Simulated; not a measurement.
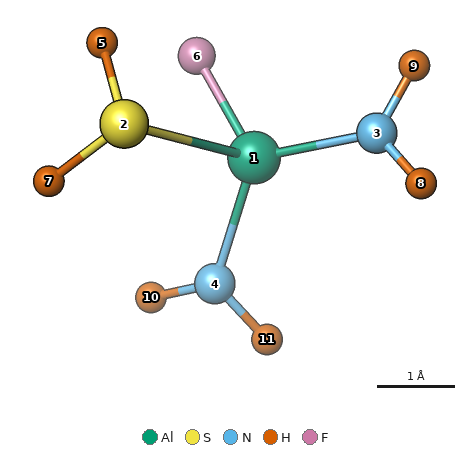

**Figure 1.** The starting structure (ball-and-stick view, seen at a tilt; atoms are numbered from 1 in the order of the input). Sticks mark near contacts. Bond lengths as drawn: Al–F 1.71 Å, Al–N 1.79 to 1.80 Å, Al–S 2.67 Å, H–N 1.02 Å and H–S 1.36 to 1.37 Å.

**Molecular dynamics, with input and output: AlN2H6SF (part 1 of 5)**

The run: molecular dynamics of AlN2H6SF. Method and program: RKS PBE-D4/def2-SVP.

It belongs to a series of runs on one base structure; here: dynamics from the highest image of the converged band. Figures and captions count atoms from 1; the log counts them from 0 in places.

What the program printed:
```
Engine: dft, x86_64-unknown-linux-gnu
Functional definition: PBE
  parameter kappa = 0.804
  parameter beta = 0.06672455060314922
  exchange = pbe_x(kappa = kappa, mu = beta*pi^2/3)
  correlation = pbe_c(beta = beta)
1238 factors; their error is unknown
mean field evaluation 1: about -23188.1463 eV, gradient 9.6e1 eV
mean field evaluation 2: about -23042.7441 eV, gradient 2.0e2 eV
mean field evaluation 4: about -23205.7520 eV, gradient 1.7e1 eV
mean field evaluation 8: about -23206.4513 eV, gradient 1.3e-1 eV
mean field evaluation 16: about -23206.3844 eV, gradient 1.3e-3 eV
mean field -23206.38439504 eV, -852.8188966653 hartree, gradient 4.0e-5 eV, S^2 0.000000; 0 other end points of the search recorded, 0 dependent functions left out
the calculation of the forces begins
reference -23206.38443748 eV, -852.8188982251 hartree; 29, 29 occupied and 79, 79 virtual orbitals, 1238 factors
md step     0: t =     0.00 fs  T =   300.0 K  F+E_penalty+E_count = -23206.61173255 eV  E_kin = 0.349002 eV  conserved = -23206.26273055 eV  (29 SCF iters)
these checks for a lower state are left out or cut short: starts, cluster_reference, orbital_swaps, neighbouring_geometries, increment
1238 factors; their error is unknown
mean field -23206.37270347 eV, -852.8184670082 hartree, gradient 2.4e-5 eV, S^2 0.000000; 0 other end points of the search recorded, 0 dependent functions left out
the calculation of the forces begins
reference -23206.37274597 eV, -852.8184685699 hartree; 29, 29 occupied and 79, 79 virtual orbitals, 1238 factors
md step     1: t =     0.50 fs  T =   290.3 K  F+E_penalty+E_count = -23206.60003992 eV  E_kin = 0.337713 eV  conserved = -23206.26232691 eV  (30 SCF iters)
[... from here on the SCF iterations and repeated set-up lines of each step are left out, up to the last step ...]
md step     2: t =     1.00 fs  T =   265.1 K  F+E_penalty+E_count = -23206.57003138 eV  E_kin = 0.308441 eV  conserved = -23206.26159052 eV  (30 SCF iters)
md step     3: t =     1.50 fs  T =   233.8 K  F+E_penalty+E_count = -23206.53284756 eV  E_kin = 0.272026 eV  conserved = -23206.26082120 eV  (29 SCF iters)
md step     4: t =     2.00 fs  T =   206.4 K  F+E_penalty+E_count = -23206.50041595 eV  E_kin = 0.240161 eV  conserved = -23206.26025497 eV  (30 SCF iters)
md step     5: t =     2.50 fs  T =   190.5 K  F+E_penalty+E_count = -23206.48164042 eV  E_kin = 0.221613 eV  conserved = -23206.26002737 eV  (30 SCF iters)
md step     6: t =     3.00 fs  T =   189.1 K  F+E_penalty+E_count = -23206.48014155 eV  E_kin = 0.219967 eV  conserved = -23206.26017464 eV  (30 SCF iters)
md step     7: t =     3.50 fs  T =   200.3 K  F+E_penalty+E_count = -23206.49362114 eV  E_kin = 0.232976 eV  conserved = -23206.26064537 eV  (30 SCF iters)
md step     8: t =     4.00 fs  T =   217.8 K  F+E_penalty+E_count = -23206.51470179 eV  E_kin = 0.253392 eV  conserved = -23206.26130930 eV  (30 SCF iters)
md step     9: t =     4.50 fs  T =   233.1 K  F+E_penalty+E_count = -23206.53308667 eV  E_kin = 0.271124 eV  conserved = -23206.26196218 eV  (29 SCF iters)
md step    10: t =     5.00 fs  T =   237.7 K  F+E_penalty+E_count = -23206.53888709 eV  E_kin = 0.276539 eV  conserved = -23206.26234821 eV  (29 SCF iters)
md step    11: t =     5.50 fs  T =   227.3 K  F+E_penalty+E_count = -23206.52663624 eV  E_kin = 0.264394 eV  conserved = -23206.26224197 eV  (29 SCF iters)
md step    12: t =     6.00 fs  T =   203.7 K  F+E_penalty+E_count = -23206.49860446 eV  E_kin = 0.236997 eV  conserved = -23206.26160742 eV  (29 SCF iters)
md step    13: t =     6.50 fs  T =   175.6 K  F+E_penalty+E_count = -23206.46504239 eV  E_kin = 0.204308 eV  conserved = -23206.26073416 eV  (29 SCF iters)
md step    14: t =     7.00 fs  T =   154.2 K  F+E_penalty+E_count = -23206.43954671 eV  E_kin = 0.179397 eV  conserved = -23206.26014994 eV  (30 SCF iters)
md step    15: t =     7.50 fs  T =   146.9 K  F+E_penalty+E_count = -23206.43111478 eV  E_kin = 0.170869 eV  conserved = -23206.26024594 eV  (30 SCF iters)
md step    16: t =     8.00 fs  T =   152.5 K  F+E_penalty+E_count = -23206.43839557 eV  E_kin = 0.177464 eV  conserved = -23206.26093170 eV  (30 SCF iters)
md step    17: t =     8.50 fs  T =   162.7 K  F+E_penalty+E_count = -23206.45100769 eV  E_kin = 0.189294 eV  conserved = -23206.26171390 eV  (30 SCF iters)
md step    18: t =     9.00 fs  T =   167.3 K  F+E_penalty+E_count = -23206.45679987 eV  E_kin = 0.194683 eV  conserved = -23206.26211645 eV  (30 SCF iters)
md step    19: t =     9.50 fs  T =   160.8 K  F+E_penalty+E_count = -23206.44908980 eV  E_kin = 0.187102 eV  conserved = -23206.26198818 eV  (29 SCF iters)
md step    20: t =    10.00 fs  T =   144.2 K  F+E_penalty+E_count = -23206.42925056 eV  E_kin = 0.167763 eV  conserved = -23206.26148776 eV  (29 SCF iters)
md step    21: t =    10.50 fs  T =   123.5 K  F+E_penalty+E_count = -23206.40457517 eV  E_kin = 0.143682 eV  conserved = -23206.26089310 eV  (29 SCF iters)
md step    22: t =    11.00 fs  T =   106.3 K  F+E_penalty+E_count = -23206.38409628 eV  E_kin = 0.123657 eV  conserved = -23206.26043940 eV  (30 SCF iters)
md step    23: t =    11.50 fs  T =    98.5 K  F+E_penalty+E_count = -23206.37485397 eV  E_kin = 0.114598 eV  conserved = -23206.26025563 eV  (30 SCF iters)
md step    24: t =    12.00 fs  T =   102.6 K  F+E_penalty+E_count = -23206.37972877 eV  E_kin = 0.119359 eV  conserved = -23206.26036983 eV  (30 SCF iters)
md step    25: t =    12.50 fs  T =   117.0 K  F+E_penalty+E_count = -23206.39687759 eV  E_kin = 0.136138 eV  conserved = -23206.26073972 eV  (30 SCF iters)
md step    26: t =    13.00 fs  T =   136.8 K  F+E_penalty+E_count = -23206.42038283 eV  E_kin = 0.159110 eV  conserved = -23206.26127330 eV  (29 SCF iters)
md step    27: t =    13.50 fs  T =   154.7 K  F+E_penalty+E_count = -23206.44179182 eV  E_kin = 0.179961 eV  conserved = -23206.26183121 eV  (29 SCF iters)
md step    28: t =    14.00 fs  T =   163.5 K  F+E_penalty+E_count = -23206.45245569 eV  E_kin = 0.190233 eV  conserved = -23206.26222270 eV  (30 SCF iters)
md step    29: t =    14.50 fs  T =   158.5 K  F+E_penalty+E_count = -23206.44662079 eV  E_kin = 0.184387 eV  conserved = -23206.26223358 eV  (29 SCF iters)
md step    30: t =    15.00 fs  T =   140.1 K  F+E_penalty+E_count = -23206.42469721 eV  E_kin = 0.162965 eV  conserved = -23206.26173183 eV  (30 SCF iters)
md step    31: t =    15.50 fs  T =   115.4 K  F+E_penalty+E_count = -23206.39502452 eV  E_kin = 0.134193 eV  conserved = -23206.26083163 eV  (30 SCF iters)
md step    32: t =    16.00 fs  T =    96.1 K  F+E_penalty+E_count = -23206.37178550 eV  E_kin = 0.111821 eV  conserved = -23206.25996428 eV  (30 SCF iters)
md step    33: t =    16.50 fs  T =    93.4 K  F+E_penalty+E_count = -23206.36830814 eV  E_kin = 0.108640 eV  conserved = -23206.25966799 eV  (31 SCF iters)
md step    34: t =    17.00 fs  T =   110.8 K  F+E_penalty+E_count = -23206.38906022 eV  E_kin = 0.128890 eV  conserved = -23206.26017005 eV  (29 SCF iters)
md step    35: t =    17.50 fs  T =   142.0 K  F+E_penalty+E_count = -23206.42634983 eV  E_kin = 0.165176 eV  conserved = -23206.26117401 eV  (29 SCF iters)
md step    36: t =    18.00 fs  T =   174.2 K  F+E_penalty+E_count = -23206.46470891 eV  E_kin = 0.202605 eV  conserved = -23206.26210394 eV  (30 SCF iters)
md step    37: t =    18.50 fs  T =   195.1 K  F+E_penalty+E_count = -23206.48950651 eV  E_kin = 0.226976 eV  conserved = -23206.26253019 eV  (31 SCF iters)
md step    38: t =    19.00 fs  T =   198.8 K  F+E_penalty+E_count = -23206.49362511 eV  E_kin = 0.231252 eV  conserved = -23206.26237301 eV  (30 SCF iters)
md step    39: t =    19.50 fs  T =   186.7 K  F+E_penalty+E_count = -23206.47899748 eV  E_kin = 0.217179 eV  conserved = -23206.26181895 eV  (29 SCF iters)
md step    40: t =    20.00 fs  T =   165.7 K  F+E_penalty+E_count = -23206.45396181 eV  E_kin = 0.192820 eV  conserved = -23206.26114159 eV  (31 SCF iters)
md step    41: t =    20.50 fs  T =   144.8 K  F+E_penalty+E_count = -23206.42905521 eV  E_kin = 0.168482 eV  conserved = -23206.26057275 eV  (30 SCF iters)
md step    42: t =    21.00 fs  T =   131.5 K  F+E_penalty+E_count = -23206.41328821 eV  E_kin = 0.153034 eV  conserved = -23206.26025442 eV  (30 SCF iters)
md step    43: t =    21.50 fs  T =   130.2 K  F+E_penalty+E_count = -23206.41176295 eV  E_kin = 0.151519 eV  conserved = -23206.26024429 eV  (31 SCF iters)
md step    44: t =    22.00 fs  T =   141.1 K  F+E_penalty+E_count = -23206.42466818 eV  E_kin = 0.164134 eV  conserved = -23206.26053404 eV  (31 SCF iters)
md step    45: t =    22.50 fs  T =   160.2 K  F+E_penalty+E_count = -23206.44742444 eV  E_kin = 0.186372 eV  conserved = -23206.26105293 eV  (31 SCF iters)
md step    46: t =    23.00 fs  T =   180.7 K  F+E_penalty+E_count = -23206.47190587 eV  E_kin = 0.210250 eV  conserved = -23206.26165578 eV  (29 SCF iters)
md step    47: t =    23.50 fs  T =   194.9 K  F+E_penalty+E_count = -23206.48885719 eV  E_kin = 0.226737 eV  conserved = -23206.26212034 eV  (29 SCF iters)
md step    48: t =    24.00 fs  T =   197.0 K  F+E_penalty+E_count = -23206.49140818 eV  E_kin = 0.229202 eV  conserved = -23206.26220622 eV  (31 SCF iters)
md step    49: t =    24.50 fs  T =   186.4 K  F+E_penalty+E_count = -23206.47868354 eV  E_kin = 0.216890 eV  conserved = -23206.26179347 eV  (29 SCF iters)
md step    50: t =    25.00 fs  T =   168.8 K  F+E_penalty+E_count = -23206.45737678 eV  E_kin = 0.196337 eV  conserved = -23206.26104024 eV  (31 SCF iters)
md step    51: t =    25.50 fs  T =   153.6 K  F+E_penalty+E_count = -23206.43910140 eV  E_kin = 0.178718 eV  conserved = -23206.26038357 eV  (31 SCF iters)
md step    52: t =    26.00 fs  T =   149.1 K  F+E_penalty+E_count = -23206.43376179 eV  E_kin = 0.173496 eV  conserved = -23206.26026576 eV  (30 SCF iters)
md step    53: t =    26.50 fs  T =   156.7 K  F+E_penalty+E_count = -23206.44304552 eV  E_kin = 0.182276 eV  conserved = -23206.26076911 eV  (30 SCF iters)
md step    54: t =    27.00 fs  T =   169.9 K  F+E_penalty+E_count = -23206.45924075 eV  E_kin = 0.197702 eV  conserved = -23206.26153849 eV  (30 SCF iters)
md step    55: t =    27.50 fs  T =   179.1 K  F+E_penalty+E_count = -23206.47046416 eV  E_kin = 0.208383 eV  conserved = -23206.26208114 eV  (30 SCF iters)
md step    56: t =    28.00 fs  T =   177.0 K  F+E_penalty+E_count = -23206.46804328 eV  E_kin = 0.205923 eV  conserved = -23206.26211992 eV  (29 SCF iters)
md step    57: t =    28.50 fs  T =   162.6 K  F+E_penalty+E_count = -23206.45088079 eV  E_kin = 0.189180 eV  conserved = -23206.26170081 eV  (29 SCF iters)
md step    58: t =    29.00 fs  T =   140.9 K  F+E_penalty+E_count = -23206.42499847 eV  E_kin = 0.163925 eV  conserved = -23206.26107397 eV  (30 SCF iters)
md step    59: t =    29.50 fs  T =   119.8 K  F+E_penalty+E_count = -23206.39984604 eV  E_kin = 0.139328 eV  conserved = -23206.26051843 eV  (30 SCF iters)
md step    60: t =    30.00 fs  T =   106.4 K  F+E_penalty+E_count = -23206.38399026 eV  E_kin = 0.123766 eV  conserved = -23206.26022434 eV  (30 SCF iters)
md step    61: t =    30.50 fs  T =   104.7 K  F+E_penalty+E_count = -23206.38206073 eV  E_kin = 0.121804 eV  conserved = -23206.26025631 eV  (30 SCF iters)
md step    62: t =    31.00 fs  T =   114.4 K  F+E_penalty+E_count = -23206.39361876 eV  E_kin = 0.133043 eV  conserved = -23206.26057536 eV  (30 SCF iters)
md step    63: t =    31.50 fs  T =   131.2 K  F+E_penalty+E_count = -23206.41369377 eV  E_kin = 0.152612 eV  conserved = -23206.26108139 eV  (31 SCF iters)
md step    64: t =    32.00 fs  T =   148.5 K  F+E_penalty+E_count = -23206.43437285 eV  E_kin = 0.172730 eV  conserved = -23206.26164252 eV  (29 SCF iters)
md step    65: t =    32.50 fs  T =   158.9 K  F+E_penalty+E_count = -23206.44697368 eV  E_kin = 0.184872 eV  conserved = -23206.26210156 eV  (30 SCF iters)
md step    66: t =    33.00 fs  T =   156.7 K  F+E_penalty+E_count = -23206.44462080 eV  E_kin = 0.182337 eV  conserved = -23206.26228337 eV  (30 SCF iters)
md step    67: t =    33.50 fs  T =   140.1 K  F+E_penalty+E_count = -23206.42500310 eV  E_kin = 0.162961 eV  conserved = -23206.26204253 eV  (30 SCF iters)
md step    68: t =    34.00 fs  T =   112.7 K  F+E_penalty+E_count = -23206.39248883 eV  E_kin = 0.131120 eV  conserved = -23206.26136914 eV  (31 SCF iters)
md step    69: t =    34.50 fs  T =    83.8 K  F+E_penalty+E_count = -23206.35799686 eV  E_kin = 0.097500 eV  conserved = -23206.26049714 eV  (31 SCF iters)
md step    70: t =    35.00 fs  T =    64.7 K  F+E_penalty+E_count = -23206.33518906 eV  E_kin = 0.075321 eV  conserved = -23206.25986777 eV  (31 SCF iters)
md step    71: t =    35.50 fs  T =    63.5 K  F+E_penalty+E_count = -23206.33373671 eV  E_kin = 0.073865 eV  conserved = -23206.25987183 eV  (31 SCF iters)
md step    72: t =    36.00 fs  T =    79.9 K  F+E_penalty+E_count = -23206.35354384 eV  E_kin = 0.093008 eV  conserved = -23206.26053553 eV  (30 SCF iters)
md step    73: t =    36.50 fs  T =   105.7 K  F+E_penalty+E_count = -23206.38441586 eV  E_kin = 0.122944 eV  conserved = -23206.26147171 eV  (30 SCF iters)
md step    74: t =    37.00 fs  T =   128.6 K  F+E_penalty+E_count = -23206.41182467 eV  E_kin = 0.149656 eV  conserved = -23206.26216916 eV  (31 SCF iters)
md step    75: t =    37.50 fs  T =   139.5 K  F+E_penalty+E_count = -23206.42461594 eV  E_kin = 0.162284 eV  conserved = -23206.26233232 eV  (31 SCF iters)
md step    76: t =    38.00 fs  T =   135.5 K  F+E_penalty+E_count = -23206.41965798 eV  E_kin = 0.157663 eV  conserved = -23206.26199543 eV  (31 SCF iters)
md step    77: t =    38.50 fs  T =   120.5 K  F+E_penalty+E_count = -23206.40158041 eV  E_kin = 0.140175 eV  conserved = -23206.26140537 eV  (30 SCF iters)
md step    78: t =    39.00 fs  T =   101.7 K  F+E_penalty+E_count = -23206.37916101 eV  E_kin = 0.118324 eV  conserved = -23206.26083734 eV  (31 SCF iters)
md step    79: t =    39.50 fs  T =    86.5 K  F+E_penalty+E_count = -23206.36110099 eV  E_kin = 0.100632 eV  conserved = -23206.26046945 eV  (31 SCF iters)
md step    80: t =    40.00 fs  T =    79.8 K  F+E_penalty+E_count = -23206.35315729 eV  E_kin = 0.092802 eV  conserved = -23206.26035550 eV  (31 SCF iters)
md step    81: t =    40.50 fs  T =    83.1 K  F+E_penalty+E_count = -23206.35715657 eV  E_kin = 0.096691 eV  conserved = -23206.26046576 eV  (31 SCF iters)
md step    82: t =    41.00 fs  T =    95.1 K  F+E_penalty+E_count = -23206.37136296 eV  E_kin = 0.110624 eV  conserved = -23206.26073918 eV  (31 SCF iters)
md step    83: t =    41.50 fs  T =   112.0 K  F+E_penalty+E_count = -23206.39144415 eV  E_kin = 0.130339 eV  conserved = -23206.26110490 eV  (29 SCF iters)
md step    84: t =    42.00 fs  T =   129.1 K  F+E_penalty+E_count = -23206.41168201 eV  E_kin = 0.150211 eV  conserved = -23206.26147088 eV  (29 SCF iters)
md step    85: t =    42.50 fs  T =   141.7 K  F+E_penalty+E_count = -23206.42652789 eV  E_kin = 0.164817 eV  conserved = -23206.26171110 eV  (31 SCF iters)
md step    86: t =    43.00 fs  T =   146.9 K  F+E_penalty+E_count = -23206.43260080 eV  E_kin = 0.170907 eV  conserved = -23206.26169419 eV  (31 SCF iters)
md step    87: t =    43.50 fs  T =   145.5 K  F+E_penalty+E_count = -23206.43061594 eV  E_kin = 0.169244 eV  conserved = -23206.26137192 eV  (31 SCF iters)
md step    88: t =    44.00 fs  T =   141.9 K  F+E_penalty+E_count = -23206.42591203 eV  E_kin = 0.165033 eV  conserved = -23206.26087911 eV  (31 SCF iters)
md step    89: t =    44.50 fs  T =   142.4 K  F+E_penalty+E_count = -23206.42621009 eV  E_kin = 0.165685 eV  conserved = -23206.26052533 eV  (31 SCF iters)
md step    90: t =    45.00 fs  T =   151.6 K  F+E_penalty+E_count = -23206.43691346 eV  E_kin = 0.176315 eV  conserved = -23206.26059880 eV  (31 SCF iters)
md step    91: t =    45.50 fs  T =   168.3 K  F+E_penalty+E_count = -23206.45690503 eV  E_kin = 0.195798 eV  conserved = -23206.26110689 eV  (31 SCF iters)
md step    92: t =    46.00 fs  T =   186.4 K  F+E_penalty+E_count = -23206.47852303 eV  E_kin = 0.216794 eV  conserved = -23206.26172874 eV  (31 SCF iters)
md step    93: t =    46.50 fs  T =   197.9 K  F+E_penalty+E_count = -23206.49232538 eV  E_kin = 0.230265 eV  conserved = -23206.26206075 eV  (30 SCF iters)
md step    94: t =    47.00 fs  T =   198.7 K  F+E_penalty+E_count = -23206.49309125 eV  E_kin = 0.231171 eV  conserved = -23206.26192044 eV  (30 SCF iters)
md step    95: t =    47.50 fs  T =   190.2 K  F+E_penalty+E_count = -23206.48266472 eV  E_kin = 0.221232 eV  conserved = -23206.26143303 eV  (30 SCF iters)
md step    96: t =    48.00 fs  T =   178.2 K  F+E_penalty+E_count = -23206.46823848 eV  E_kin = 0.207349 eV  conserved = -23206.26088966 eV  (30 SCF iters)
md step    97: t =    48.50 fs  T =   169.8 K  F+E_penalty+E_count = -23206.45804785 eV  E_kin = 0.197506 eV  conserved = -23206.26054175 eV  (30 SCF iters)
md step    98: t =    49.00 fs  T =   169.4 K  F+E_penalty+E_count = -23206.45751179 eV  E_kin = 0.197028 eV  conserved = -23206.26048352 eV  (30 SCF iters)
md step    99: t =    49.50 fs  T =   177.9 K  F+E_penalty+E_count = -23206.46764311 eV  E_kin = 0.206977 eV  conserved = -23206.26066658 eV  (30 SCF iters)
md step   100: t =    50.00 fs  T =   193.1 K  F+E_penalty+E_count = -23206.48563955 eV  E_kin = 0.224656 eV  conserved = -23206.26098356 eV  (30 SCF iters)
md step   101: t =    50.50 fs  T =   210.7 K  F+E_penalty+E_count = -23206.50646871 eV  E_kin = 0.245127 eV  conserved = -23206.26134140 eV  (30 SCF iters)
md step   102: t =    51.00 fs  T =   225.8 K  F+E_penalty+E_count = -23206.52437835 eV  E_kin = 0.262704 eV  conserved = -23206.26167423 eV  (29 SCF iters)
md step   103: t =    51.50 fs  T =   233.9 K  F+E_penalty+E_count = -23206.53407295 eV  E_kin = 0.272159 eV  conserved = -23206.26191371 eV  (30 SCF iters)
md step   104: t =    52.00 fs  T =   232.0 K  F+E_penalty+E_count = -23206.53190975 eV  E_kin = 0.269944 eV  conserved = -23206.26196580 eV  (30 SCF iters)
md step   105: t =    52.50 fs  T =   219.8 K  F+E_penalty+E_count = -23206.51738416 eV  E_kin = 0.255646 eV  conserved = -23206.26173797 eV  (31 SCF iters)
md step   106: t =    53.00 fs  T =   200.5 K  F+E_penalty+E_count = -23206.49443044 eV  E_kin = 0.233202 eV  conserved = -23206.26122808 eV  (30 SCF iters)
md step   107: t =    53.50 fs  T =   181.0 K  F+E_penalty+E_count = -23206.47122140 eV  E_kin = 0.210606 eV  conserved = -23206.26061532 eV  (30 SCF iters)
md step   108: t =    54.00 fs  T =   169.4 K  F+E_penalty+E_count = -23206.45725514 eV  E_kin = 0.197025 eV  conserved = -23206.26023049 eV  (30 SCF iters)
md step   109: t =    54.50 fs  T =   170.2 K  F+E_penalty+E_count = -23206.45835032 eV  E_kin = 0.198006 eV  conserved = -23206.26034408 eV  (29 SCF iters)
md step   110: t =    55.00 fs  T =   182.1 K  F+E_penalty+E_count = -23206.47271034 eV  E_kin = 0.211788 eV  conserved = -23206.26092207 eV  (29 SCF iters)
md step   111: t =    55.50 fs  T =   197.6 K  F+E_penalty+E_count = -23206.49151291 eV  E_kin = 0.229898 eV  conserved = -23206.26161463 eV  (30 SCF iters)
md step   112: t =    56.00 fs  T =   208.1 K  F+E_penalty+E_count = -23206.50410817 eV  E_kin = 0.242083 eV  conserved = -23206.26202526 eV  (28 SCF iters)
md step   113: t =    56.50 fs  T =   208.0 K  F+E_penalty+E_count = -23206.50396410 eV  E_kin = 0.241971 eV  conserved = -23206.26199293 eV  (29 SCF iters)
md step   114: t =    57.00 fs  T =   197.3 K  F+E_penalty+E_count = -23206.49122632 eV  E_kin = 0.229582 eV  conserved = -23206.26164414 eV  (30 SCF iters)
md step   115: t =    57.50 fs  T =   180.3 K  F+E_penalty+E_count = -23206.47100392 eV  E_kin = 0.209773 eV  conserved = -23206.26123122 eV  (29 SCF iters)
md step   116: t =    58.00 fs  T =   162.2 K  F+E_penalty+E_count = -23206.44964011 eV  E_kin = 0.188698 eV  conserved = -23206.26094166 eV  (30 SCF iters)
md step   117: t =    58.50 fs  T =   147.0 K  F+E_penalty+E_count = -23206.43178870 eV  E_kin = 0.170968 eV  conserved = -23206.26082094 eV  (30 SCF iters)
md step   118: t =    59.00 fs  T =   136.4 K  F+E_penalty+E_count = -23206.41953378 eV  E_kin = 0.158710 eV  conserved = -23206.26082335 eV  (30 SCF iters)
md step   119: t =    59.50 fs  T =   130.7 K  F+E_penalty+E_count = -23206.41293468 eV  E_kin = 0.152035 eV  conserved = -23206.26089969 eV  (29 SCF iters)
```

Time and hardware: the PBE-D4/def2-SVP dynamics run behind this (11 atoms in its input) took 2.4 min on 2 threads of AMD EPYC 9R45 (Zen 5), with a peak memory of 0.17 GiB. The command was `dft run input.yaml --threads 2 --pin off --max-ram 3072MiB --backend cpu --events-out ev --progress --plain --runs-dir out`. The host was shared, so the time is rough. The program was a development build.
